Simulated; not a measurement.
## Stack of 1T-NiS2 under 2H-MoSSe, upper layer turned by 180° in a perpendicular field

Aim: how the stack of 1T-NiS2 under 2H-MoSSe, upper layer turned by 180° screens a field along its normal, and what the field does to its bands. A positive field points along +c.

Program: an electronic-structure code. Level of theory: plane-wave DFT, PBE-D3(BJ), built-in PAW. Results are calculated unless marked as measured.

## Step 1: Starting point

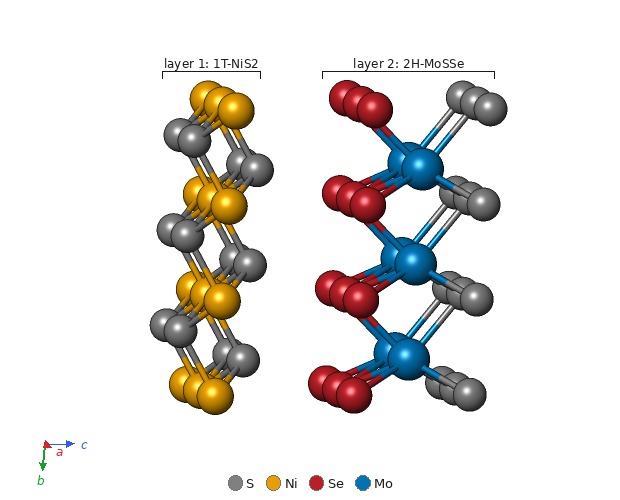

The cell as given, from the side, with the c axis across the page (sulfur grey, nickel orange, selenium red, molybdenum blue). 2×3×1 cells are drawn. Bonds to atoms that aren't drawn are left out. Some periodic images of atoms are drawn too.

The cell holds 6 atoms: 3 S, 1 Ni, 1 Se and 1 Mo. Its edges and angles: a = 3.300 Å, b = 3.300 Å, c = 47.980 Å, α = 90.0°, β = 90.0°, γ = 120.0°. Regions: layer 1: 1T-NiS2, 3 atoms (2 S and 1 Ni); layer 2: 2H-MoSSe, 3 atoms (1 Se, 1 Mo and 1 S). Vacuum lies along c.

## Step 2: Relaxation

The starting cell is a guess, so the in-plane lattice and the atoms are relaxed first, with the slab cut off from its images along the normal.

input.yaml reads:

```yaml
crystal:
  lattice:
    - [3.3, 0.0, 0.0]
    - [-1.65, 2.8578838325, 0.0]
    - [0.0, 0.0, 47.9804841168]
  atoms:
    - { symbol: S, position: [0.6666666667, 0.3333333333, 0.4116256925] }
    - { symbol: Ni, position: [0.0, 0.0, 0.4328573742] }
    - { symbol: S, position: [0.3333333333, 0.6666666667, 0.454089056] }
    - { symbol: Se, position: [0.0, 0.0, 0.517656568] }
    - { symbol: Mo, position: [0.3333333333, 0.6666666667, 0.5553474229] }
    - { symbol: S, position: [0.0, 0.0, 0.5883743075] }
  periodic: [true, true, false]
kpoints:
  mp_grid: { grid: [12, 12, 1] }
hamiltonian:
  xc: pbe
  dispersion: d3bj
scf:
  occupations: { method: fermi_dirac, width: 0.05 }
  convergence: { dr2_threshold: 1.0e-09 }
relax:
  f_tol: 0.004
  max_steps: 90
  cell: {}
output:
  write_potential: true
  write_density: true
  volumetric_format: npy
```

Command:

```bash
$ dft run input.yaml --threads 2 --pin off --max-ram 4096MiB --backend cpu --events-out ev --progress --plain --runs-dir out
```

Numbers of over 12 decimals in the logs are rounded to 6 here.

The log of the run:

```text
Warning: relax.cell: scf.convergence.dr2_threshold = 1e-9 eV is looser than the 1.7568090612e-10 eV advised for a relaxation that steers and ends on the stress (1e-10 eV for each atom of the cell: 6, times the square of relax.cell.stress_2d_tol = 0.05 N/m over 18.5 Å (the atoms' height at the walk's start and 5 Å past either face), 2.706e-2 GPa, over a crystal's default 0.05). What an SCF threshold leaves in a stress goes as its square root, and in the free energy as the threshold itself, and one threshold admits the most on a small cell: [figures from the program's tests cut] Set scf.convergence.dr2_threshold to 1.7568090612e-10 eV or tighter. [rest of the remark cut]
Engine: dft, aarch64-unknown-linux-gnu
Pseudopotentials: kind: paw
Pseudopotential: S, paw, valence charge 6, recommended cutoff 420 eV (normal), S.paw
Pseudopotential: Ni, paw, valence charge 18, recommended cutoff 420 eV (normal), Ni.paw
Pseudopotential: Se, paw, valence charge 16, recommended cutoff 420 eV (normal), Se.paw
Pseudopotential: Mo, paw, valence charge 14, recommended cutoff 420 eV (normal), Mo.paw
Functional definition: PBE
  parameter kappa = 0.804
  parameter beta = 0.066725
  exchange = pbe_x(kappa = kappa, mu = beta*pi^2/3)
  correlation = pbe_c(beta = beta)
Crystal: 6 atoms, lattice volume = 452.505 Å³
Basis set: ecut = 420 eV, 8981 PW (Γ), exchange–correlation on 48×48×648 points (8 copies of the dense FFT grid, shifted against one another)
Bands: 40, of which v1, the nominal top of the filled ones, is band 33 counted from 1 (32 counted from 0)
Symmetry: 6 space group operations
Space group: P3m1 (ITA 156), of the structure as read, at distance tolerance 7.7e-5 Å
k-points: 19 of 144 (time reversal used)
Non-local potential: S, projectors of the file, l = 0: 2, l = 1: 2, l = 2: 2
Non-local potential: Ni, projectors of the file, l = 0: 3, l = 1: 2, l = 2: 3, l = 3: 1
Non-local potential: Se, projectors of the file, l = 0: 2, l = 1: 2, l = 2: 3, l = 3: 1
Non-local potential: Mo, projectors of the file, l = 0: 3, l = 1: 2, l = 2: 2, l = 3: 1
PAW form: soft (Blöchl's): semilocal exchange-correlation on the pseudo side does not see the compensation charge
PAW one-centre angular grid: S, 110 points (default); XC on 64 Gauss nodes
PAW one-centre angular grid: Ni, 590 points (default); XC on 64 Gauss nodes
PAW one-centre angular grid: Se, 590 points (default); XC on 64 Gauss nodes
PAW one-centre angular grid: Mo, 590 points (default); XC on 64 Gauss nodes
Initial density: superposition of atomic densities (neutral atoms: chi_scale 0, normalization atom), corrected by the library's trained network
Initial wavefunctions: pseudopotential atomic-orbital guess
Functional: x = pbe(κ = 0.804, μ = 0.219515), c = pbe(β = 0.066725)
SCF iter   1: F=—  HF=-18975.421379 eV  |F-HF|=—  |Δ(HF+E_count)|=         —  Δρ=3.34e-3  dr2=5.53e-2  ethr=1.77e-3  ⟨swp⟩=19.4  Hψ=5838  notcnv=0
preconditioner: auto → Resta (q_TF=auto, 1.979 Å⁻¹)  ε∞=3.0  [insulator: Δε(μ)=0.532 eV  Ē_g=7.819 eV  σ=0.050 eV  W_gap=0.99  n_scr=30 (ndim 8)  ℏωp=11.0 eV  f_vac=0.748  D(μ)=0.03/eV (n_scr^D=0)  ε∞_Penn≈3.0  vacuum switching on, ρ_ref=4.4e-3 e/Å³]
SCF iter   2: F=—  HF=-18975.441853 eV  |F-HF|=—  |Δ(HF+E_count)|=   2.05e-2  Δρ=7.06e-3  dr2=1.94e-1  ethr=8.38e-5  ⟨swp⟩=3.1  Hψ=2067  notcnv=0  defer=16
preconditioner: auto → LDOS  [insulator: Δε(μ)=0.338 eV  Ē_g=7.848 eV  σ=0.050 eV  W_gap=0.93  n_scr=30 (ndim 8)  ℏωp=11.0 eV  f_vac=0.748  D(μ)=0.14/eV (n_scr^D=2)  ε∞_Penn≈3.0  β→1.0]
SCF iter   3: F=—  HF=-18975.429355 eV  |F-HF|=—  |Δ(HF+E_count)|=   1.25e-2  Δρ=2.61e-3  dr2=4.31e-2  ethr=8.38e-5  ⟨swp⟩=3.1  Hψ=1607  notcnv=0  defer=16
SCF iter   4: F=—  HF=-18975.426291 eV  |F-HF|=—  |Δ(HF+E_count)|=   3.06e-3  Δρ=8.13e-4  dr2=1.07e-2  ethr=6.53e-5  ⟨swp⟩=2.9  Hψ=1403  notcnv=0  defer=17
SCF iter   5: F=—  HF=-18975.425152 eV  |F-HF|=—  |Δ(HF+E_count)|=   1.14e-3  Δρ=1.40e-4  dr2=3.02e-4  ethr=1.63e-5  ⟨swp⟩=2.3  Hψ=1054  notcnv=0  defer=17
SCF iter   6: F=—  HF=-18975.425178 eV  |F-HF|=—  |Δ(HF+E_count)|=   2.57e-5  Δρ=4.81e-5  dr2=8.98e-5  ethr=4.58e-7  ⟨swp⟩=3.2  Hψ=1659  notcnv=0  defer=17
SCF iter   7: F=—  HF=-18975.425131 eV  |F-HF|=—  |Δ(HF+E_count)|=   4.70e-5  Δρ=6.87e-5  dr2=4.52e-5  ethr=1.36e-7  ⟨swp⟩=2.2  Hψ=1051  notcnv=0  defer=17
SCF iter   8: F=—  HF=-18975.425120 eV  |F-HF|=—  |Δ(HF+E_count)|=   1.07e-5  Δρ=3.45e-5  dr2=1.56e-5  ethr=6.86e-8  ⟨swp⟩=2.6  Hψ=989  notcnv=0  defer=17
SCF iter   9: F=—  HF=-18975.425124 eV  |F-HF|=—  |Δ(HF+E_count)|=   3.24e-6  Δρ=1.39e-5  dr2=1.17e-6  ethr=2.37e-8  ⟨swp⟩=2.0  Hψ=904  notcnv=0  defer=17
SCF iter  10: F=—  HF=-18975.425136 eV  |F-HF|=—  |Δ(HF+E_count)|=   1.20e-5  Δρ=7.77e-6  dr2=2.65e-7  ethr=1.78e-9  ⟨swp⟩=2.9  Hψ=1425  notcnv=0  defer=17
SCF iter  11: F=—  HF=-18975.425136 eV  |F-HF|=—  |Δ(HF+E_count)|=   1.10e-7  Δρ=1.35e-6  dr2=1.38e-8  ethr=4.02e-10  ⟨swp⟩=2.7  Hψ=1241  notcnv=0  defer=17
SCF iter  12: F=—  HF=-18975.425136 eV  |F-HF|=—  |Δ(HF+E_count)|=   2.74e-9  Δρ=5.94e-7  dr2=2.19e-9  ethr=2.10e-11  ⟨swp⟩=3.2  Hψ=1524  notcnv=0  defer=17
SCF iter  13: F=-18975.425136 eV  HF=-18975.425136 eV  |F-HF|=2.26e-9  |Δ(HF+E_count)|=   9.84e-9  Δρ=2.18e-7  dr2=2.16e-10  ethr=1.52e-12  ⟨swp⟩=11.7  Hψ=5991  notcnv=0
SCF 1 converged in 13 iterations: F = -18975.425136 eV  dr2 = 2.16e-10
  greatest PAW one-centre occupation: 1.000 electrons in one spin orbital (limit 2), on the Ni atom at site 1 (counted from 0), in its partial waves of l = 1
relax step   1: F+E_penalty+E_count = -18975.42513563 eV  Δ(F+E_penalty+E_count) = +0.000e0 eV  max|allowed force component| = 2.390e0 eV/Å  Δτ_max = 0.0000 Å  P = +1.063 N/m  Ω = 452.505 Å³  fix = [c, alpha, beta]  reactions: c +0.000 N/m  (13 SCF iters, accepted)
Crystal: 6 atoms, lattice volume = 444.632 Å³
Basis set: ecut = 420 eV, 8861 PW (Γ), exchange–correlation on 48×48×648 points (8 copies of the dense FFT grid, shifted against one another)
Initial density: handed on by an earlier stage of this run
Initial wavefunctions: those handed on with the density
iter 1 solved again at ethr=4.26e-4 eV; its pass at ethr=3.10e-3 eV (dr2=2.81e-1 eV) is discarded
SCF iter   1: F=—  HF=-18975.786874 eV  |F-HF|=—  |Δ(HF+E_count)|=         —  Δρ=6.96e-3  dr2=2.86e-1  ethr=4.26e-4  ⟨swp⟩=2.1  Hψ=5529  notcnv=0
preconditioner: auto → LDOS  [metal: Δε(μ)=0.043 eV  Ē_g=8.019 eV  σ=0.050 eV  W_gap=0.21  n_scr=30 (ndim 8)  ℏωp=11.1 eV  f_vac=0.750  D(μ)=1.13/eV (n_scr^D=10)  β→1.0]
[...]
SCF iter  12: F=-18975.972232 eV  HF=-18975.972232 eV  |F-HF|=3.83e-9  |Δ(HF+E_count)|=   3.79e-9  Δρ=2.93e-7  dr2=2.75e-10  ethr=1.52e-12  ⟨swp⟩=11.6  Hψ=5926  notcnv=0
SCF 3 converged in 12 iterations: F = -18975.972232 eV  dr2 = 2.75e-10
relax step   3: F+E_penalty+E_count = -18975.97223168 eV  Δ(F+E_penalty+E_count) = -2.272e-1 eV  max|allowed force component| = 3.858e-1 eV/Å  Δτ_max = 0.1910 Å  P = +2.021 N/m  Ω = 433.663 Å³  energy of the carried Pulay correction = +6.500e-4 eV  fix = [c, alpha, beta]  reactions: c +0.000 N/m  (12 SCF iters, accepted)
[...]
relax step   4: F+E_penalty+E_count = -18975.98615301 eV  Δ(F+E_penalty+E_count) = -1.392e-2 eV  max|allowed force component| = 1.432e-1 eV/Å  Δτ_max = 0.1754 Å  P = -0.053 N/m  Ω = 440.944 Å³  energy of the carried Pulay correction = +3.955e-4 eV  fix = [c, alpha, beta]  reactions: c -0.000 N/m  (13 SCF iters, accepted)
[...]
relax step   5: F+E_penalty+E_count = -18975.99485473 eV  Δ(F+E_penalty+E_count) = -8.702e-3 eV  max|allowed force component| = 9.528e-2 eV/Å  Δτ_max = 0.1236 Å  P = -0.326 N/m  Ω = 443.401 Å³  energy of the carried Pulay correction = +3.106e-4 eV  fix = [c, alpha, beta]  reactions: c -0.000 N/m  (14 SCF iters, accepted)
[...]
relax step   6: F+E_penalty+E_count = -18975.99621565 eV  Δ(F+E_penalty+E_count) = -1.361e-3 eV  max|allowed force component| = 7.021e-3 eV/Å  Δτ_max = 0.0121 Å  P = -0.013 N/m  Ω = 441.485 Å³  energy of the carried Pulay correction = +3.768e-4 eV  fix = [c, alpha, beta]  reactions: c -0.000 N/m  (10 SCF iters, accepted)
[...]
relax step   7: F+E_penalty+E_count = -18975.99622226 eV  Δ(F+E_penalty+E_count) = -6.606e-6 eV  max|allowed force component| = 3.503e-4 eV/Å  Δτ_max = 0.0016 Å  P = -0.001 N/m  Ω = 441.435 Å³  energy of the carried Pulay correction = +3.785e-4 eV  fix = [c, alpha, beta]  reactions: c -0.000 N/m  (9 SCF iters, accepted)
Initial wavefunctions: pseudopotential atomic-orbital guess (no wavefunctions were taken with the density)
iter 1 solved again at ethr=1.82e-7 eV; its pass at ethr=3.10e-3 eV (dr2=1.20e-4 eV) is discarded
SCF iter   1: F=—  HF=-18975.995872 eV  |F-HF|=—  |Δ(HF+E_count)|=         —  Δρ=1.34e-5  dr2=1.19e-7  ethr=1.82e-7  ⟨swp⟩=6.6  Hψ=9354  notcnv=0
preconditioner: auto → LDOS  [insulator: Δε(μ)=0.158 eV  Ē_g=7.785 eV  σ=0.050 eV  W_gap=0.65  n_scr=30 (ndim 8)  ℏωp=11.2 eV  f_vac=0.747  D(μ)=0.49/eV (n_scr^D=6)  ε∞_Penn≈3.1  β→1.0]
SCF iter   2: F=—  HF=-18975.995888 eV  |F-HF|=—  |Δ(HF+E_count)|=   1.58e-5  Δρ=2.86e-5  dr2=2.81e-6  ethr=1.80e-10  ⟨swp⟩=4.3  Hψ=2398  notcnv=0
SCF iter   3: F=—  HF=-18975.995887 eV  |F-HF|=—  |Δ(HF+E_count)|=   6.36e-7  Δρ=2.53e-5  dr2=2.20e-6  ethr=1.80e-10  ⟨swp⟩=3.7  Hψ=1665  notcnv=0
SCF iter   4: F=—  HF=-18975.995887 eV  |F-HF|=—  |Δ(HF+E_count)|=   2.61e-7  Δρ=8.33e-6  dr2=2.55e-7  ethr=1.80e-10  ⟨swp⟩=3.0  Hψ=1704  notcnv=0
SCF iter   5: F=—  HF=-18975.995887 eV  |F-HF|=—  |Δ(HF+E_count)|=   9.55e-8  Δρ=2.22e-6  dr2=2.90e-8  ethr=1.80e-10  ⟨swp⟩=2.4  Hψ=1084  notcnv=0
SCF iter   6: F=—  HF=-18975.995887 eV  |F-HF|=—  |Δ(HF+E_count)|=   1.43e-8  Δρ=4.05e-7  dr2=1.33e-9  ethr=4.39e-11  ⟨swp⟩=2.1  Hψ=1236  notcnv=0
SCF iter   7: F=-18975.995887 eV  HF=-18975.995887 eV  |F-HF|=6.17e-9  |Δ(HF+E_count)|=   7.29e-9  Δρ=1.50e-7  dr2=2.57e-10  ethr=1.52e-12  ⟨swp⟩=17.4  Hψ=6657  notcnv=0
SCF 8 converged in 7 iterations: F = -18975.995887 eV  dr2 = 2.57e-10
  greatest PAW one-centre occupation: 1.000 electrons in one spin orbital (limit 2), on the Ni atom at site 1 (counted from 0), in its partial waves of l = 0
relax step   8: F+E_penalty+E_count = -18975.99588732 eV  Δ(F+E_penalty+E_count) = +3.349e-4 eV  max|allowed force component| = 4.729e-4 eV/Å  Δτ_max = 0.0000 Å  P = -0.002 N/m  Ω = 441.435 Å³  fix = [c, alpha, beta]  reactions: c -0.000 N/m  stress off target by 1.95e-3 N/m on what of the cell is left free  SCF on the basis re-selected at this cell (its energy is not comparable with the rows above)  (7 SCF iters)
basis re-selected at this cell: Δ(F+E_penalty+E_count) = +3.349e-4 eV, ΔP = -0.001 N/m vs the last step (what re-selecting the basis moved, of the pressure what is left beyond the Pulay correction that the steps carried, after the strain that the cell walked since its last selection, with what the two solves' SCF thresholds leave and, on support functions, any second-order correction that the steps lacked; it is no m [...]
WARN: The output density's exchange-correlation potential varies sharply where the density is thin. Do not read a vacuum level from v_tot or v_xc, or from such a field of the output density. On a cell that repeats whose density bears no net charge and no dipole along the vacuum's axis use v_es (v_loc + v_h of the components); under efield.dipole_correction with no amplitude use v_es + v_field, which holds any externa [...]
SCF converged after 7 iterations
Free energy (F): -18975.995887 eV
Harris-Foulkes:  -18975.995887 eV  (|F-HF|=6.17e-9)
Internal energy: -18975.991215 eV  (E = F + TS)
E sigma→0 (E₀):  -18975.993551 eV
Entropy (-TS):   -0.004673 eV (-0.779 meV/atom)
Fermi energy:    -5.555844 eV
--- Per-component energies (eV) ---
  E_band       = -1984.878587
  E_kinetic    = 1162.622586
  E_local      = -380488.204489  (includes V_loc(G=0)·N_el)
  E_nonlocal   = 262.828861
  E_hartree    = 189117.027606
  E_xc         = -664.912033
  E_vxc        = -700.398793  (∫ρ·V_xc dr)
  E_paw        = -8538.090811  (= ΣΔE_a)
  E_vpaw       = -455.785683  (= ΣTr[D̂ρ^β])
  E_aug_tail   = -0.000010  (compensation charges beyond the density's cutoff)
  E_ewald      = 180174.796371
  E_disp       = -2.059295  (pairwise vdW)
  E_smearing   = -0.004673  (= −TS)
  E_closure    = 0.000000  (closes the sum)
  Σ components = -18975.995887   (vs F -18975.995887, Δ=0.00e0)
--- Forces (eV/Å), atoms counted from 1 ---
  atom   1  S      0.00000000    -0.00000000    -0.00047257
  atom   2  Ni    -0.00000000    -0.00000000    -0.00030239
  atom   3  S     -0.00000000     0.00000000     0.00033935
  atom   4  Se     0.00000000     0.00000000     0.00009069
  atom   5  Mo     0.00000000     0.00000000     0.00018844
  atom   6  S      0.00000000     0.00000000     0.00015840
  max |Σ_I F_I| component: 1.91e-6 eV/Å
--- 2D stress c σ (N/m, compression-positive) ---
       -0.001954      -0.000000      -0.000000
       -0.000000      -0.001954      -0.000000
       -0.000000      -0.000000      -0.000000
  P = ½ c Tr σ = -0.0020 N/m
--- Band table (eV; the first three rows and the last of 19) ---
  k-point 0: bands = [... 29 lower, -6.3667, -5.7437, -5.7437, -5.6196, -3.8811, -3.8811, -3.0864, -3.0864, ... 3 higher]
  k-point 1: bands = [... 29 lower, -6.3022, -6.0416, -5.8289, -5.6580, -4.2835, -3.9555, -3.2499, -3.0734, ... 3 higher]
  k-point 2: bands = [... 29 lower, -6.5965, -6.1859, -6.1026, -5.9975, -4.9938, -4.0891, -3.5468, -3.3074, ... 3 higher]
  k-point 18: bands = [... 29 lower, -7.8848, -7.3578, -7.3477, -5.9228, -5.1380, -5.1379, -4.3541, -2.9853, ... 3 higher]
  the weakly bound empty levels are not read free of the cell's end (no_gap_told)
--- Relaxed structure (7 steps of the walk, 7 accepted, 1 SCFs on fresh bases) ---
  F+E_penalty+E_count = -18975.99588732 eV   max|allowed force component| = 4.729e-4 eV/Å   (the final SCF, on the basis selected at the relaxed cell)
  cell:  # Å, volume = 441.4352 Å³
    - [3.259386, 0, 0]
    - [-1.629693, 2.822711, 0]
    - [0, 0, 47.9804841168]
  atoms:
    - { symbol: S, position: [0.666667, 0.333333, 0.407831] }
    - { symbol: Ni, position: [-1.2151971944011212e-17, -1.8503717079240804e-17, 0.433028] }
    - { symbol: S, position: [0.333333, 0.666667, 0.458075] }
    - { symbol: Se, position: [-1.0277457894850676e-17, -1.8503717079240052e-17, 0.519569] }
    - { symbol: Mo, position: [0.333333, 0.666667, 0.554902] }
    - { symbol: S, position: [-1.430390415982999e-17, -1.8503717079240046e-17, 0.586545] }
```

It took 3.3 min on 2 threads of Arm Neoverse V1, shared host; peak memory 0.81 GiB; 6.6 min of CPU time.

This run has no spin polarisation, although Ni can carry a moment.

The steps of the relaxation:

```tsv
step	energy less that of the first step (eV)	largest force component (eV/Å)	volume (Å³)
1	0.0000	2.3900	452.50
2	-0.3199	2.7402	444.63
3	-0.5471	0.3858	433.66
4	-0.5610	0.1432	440.94
5	-0.5697	0.0953	443.40
6	-0.5711	0.0070	441.49
7	-0.5711	0.0003	441.44
8*	-0.5708	0.0005	441.44
```

Relaxation steps marked * repeat the geometry before them on a plane-wave basis chosen anew for their cell, so energy and pressure can jump there.

Forces are held to the 6 operations that the run works with; a distortion that breaks them can't arise in this run.

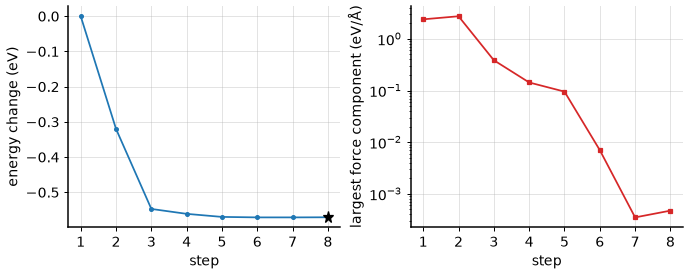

Energy and largest force along the relaxation. Stars mark steps on a basis chosen anew.

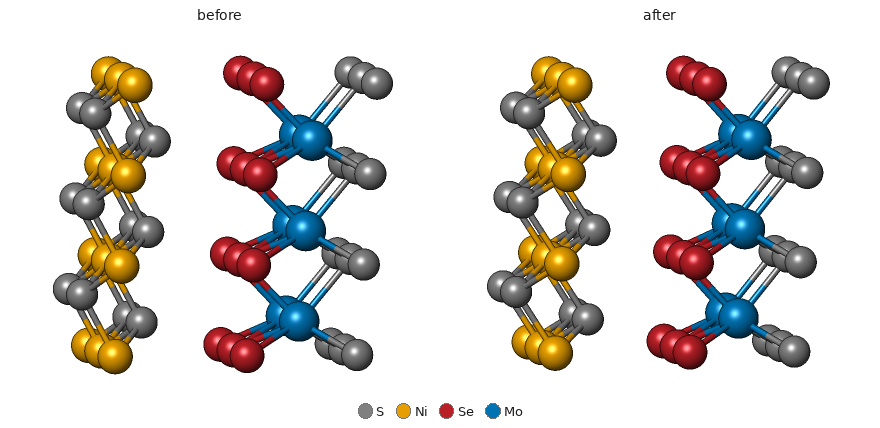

Before and after, at one scale. Bonds to atoms that aren't drawn are left out.

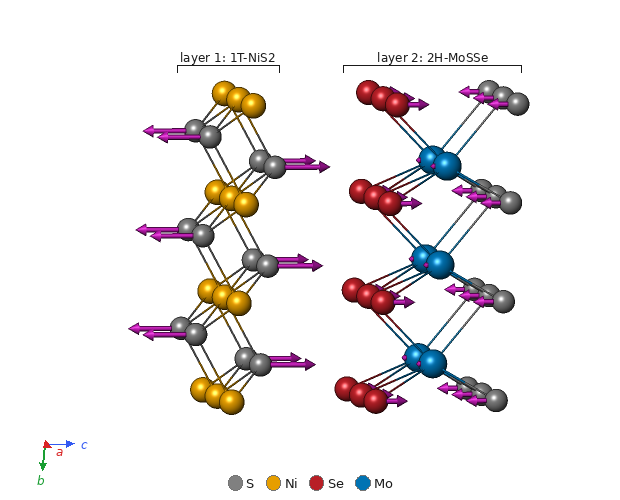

Displacements in the relaxation, exaggerated, measured against the changing cell; the longest in the cell stands for 0.19 Å. Bonds to atoms that aren't drawn are left out. 2×3×1 cells are drawn. Some periodic images of atoms are drawn too.

```tsv
cell as run	before	after	change
a (Å)	3.300	3.259	-1.2 %
b (Å)	3.300	3.259	-1.2 %
```

The atoms that moved most (Å, along periodic axes as changes of fractional coordinates times the final cell, across vacuum about the mean position):

```tsv
atom	dx	dy	dz	length
S3	0.000	0.000	0.191	0.191
S1	0.000	0.000	-0.182	0.182
Se4	0.000	0.000	0.092	0.092
S6	0.000	0.000	-0.088	0.088
Mo5	0.000	0.000	-0.021	0.021
Ni2	0.000	0.000	0.008	0.008
```

Final coordinates:

```xyz
6
Lattice="3.2594 0.0000 0.0000 -1.6297 2.8227 0.0000 0.0000 0.0000 47.9805" Properties=species:S:1:pos:R:3
S     1.6297    0.9409   19.5679
Ni    0.0000    0.0000   20.7769
S     0.0000    1.8818   21.9787
Se    0.0000    0.0000   24.9292
Mo    0.0000    1.8818   26.6245
S     0.0000    0.0000   28.1427
```

Numbers from this step:

```
energy at zero smearing : -18975.9936 eV
```

The lattice constant a goes from 3.300 to 3.259 Å.

(Part 1 of 2 ends here.)

[Logs are printed without paths, hosts, clocks, repeated set-up lines and the standing remarks that a program may print on its own settings, such as how far it seeks lower states.]

[Hosts, paths, dates, database ids (printed as entryN), source tags and the programs' standing remarks are cut or masked in the printed files.]

[Maps of the electrostatic potential energy from the program leave out the sawtooth potential of an applied field or a dipole correction, so their vacuum need not be flat; planar profiles and work functions include it.]
